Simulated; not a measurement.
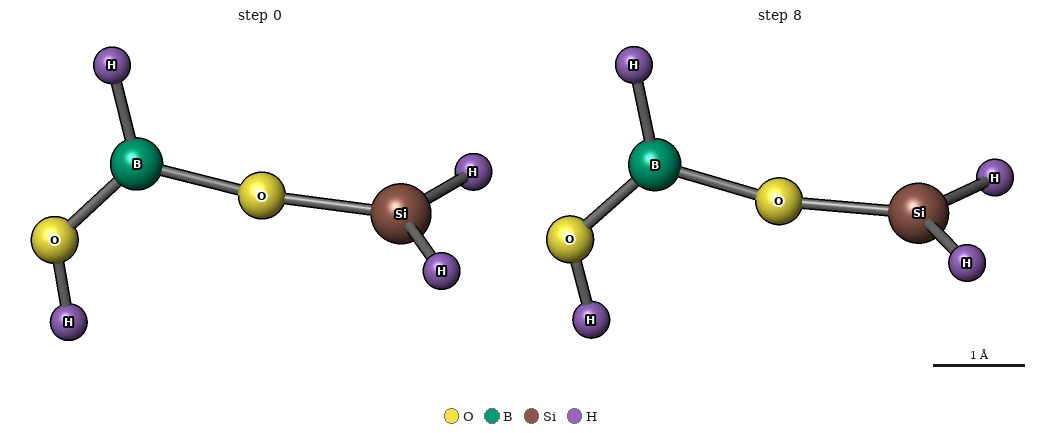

The structure of BSiH4O2 (charge +1) before (left) and after (right) a relaxation, at one scale.

Style: ball-and-stick. Shown face on.

These are results of RKS PBE0-D4/def2-TZVP, not measurements. (force threshold 0.005 eV/Å; at most 200 steps)

> What changed between the two?

An H atom moves most after the best rigid fit: 0.11 Å. Largest moves by element: H 0.11 Å, O 0.07 Å, Si 0.03 Å, B 0.03 Å. Near-neighbour distances that change, for instance: B–O 1.290 → 1.318 Å, B–H 1.165 → 1.185 Å, H–Si 1.450 → 1.469 Å, B–O 1.422 → 1.427 Å. Among the angles between lasting bonds that change: B–O–H 126.0° → 120.5°, B–O–Si 172.9° → 167.9°, H–Si–H 128.5° → 123.7°. After 7 accepted moves (8 points after the start) the energy has fallen by 5.65 kJ/mol. Largest force component: 1.2 eV/Å at the start, 0.0026 eV/Å at the end. The line search rejected the trial step at point 3 of the run, counted from 0. The run took 24 s on 2 threads of Arm Neoverse V2 (shared host).
